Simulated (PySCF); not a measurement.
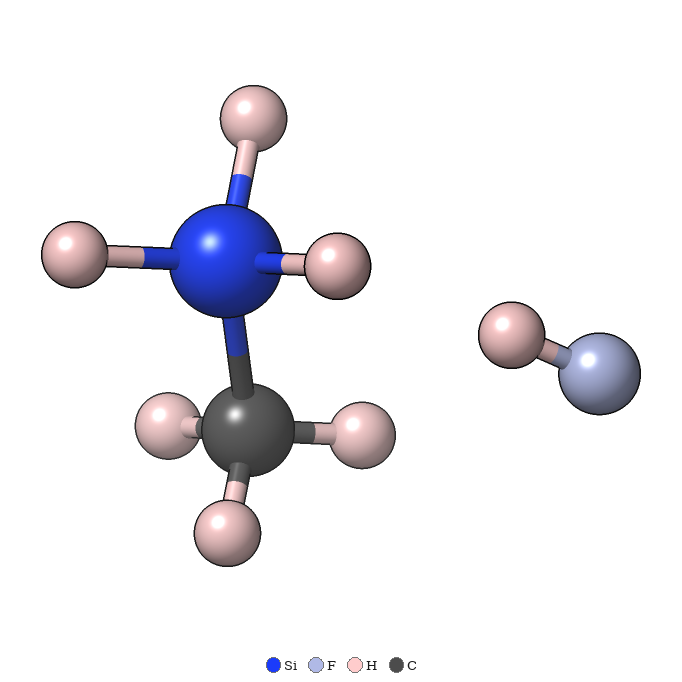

Simulated data, not a measurement (program: PySCF).

Ball-and-stick drawing of a structure.

Give the formula.

Answer. CH₇FSi, 10 atoms: 1 carbon, 7 hydrogen, 1 fluorine and 1 silicon. Judged by distances it falls into 2 fragments: CH6Si, HF.

Which point group does it belong to?

Answer. C1.

How many sets of symmetry-equivalent atoms are there?

Answer. 10: 1 Si, 1 F, 1 H, 1 H, 1 C, 1 H, 1 H, 1 H, 1 H, 1 H.

Count the bonded pairs by element.

Answer. 3 C–H, 3 Si–H, 1 C–Si, 1 F–H. Sticks follow a distance rule.

The PBE0-D4/def2-TZVP run behind this (10 atoms in its input) needed 4.1 min on 4 threads of Arm Neoverse V1. The host was shared with other jobs.
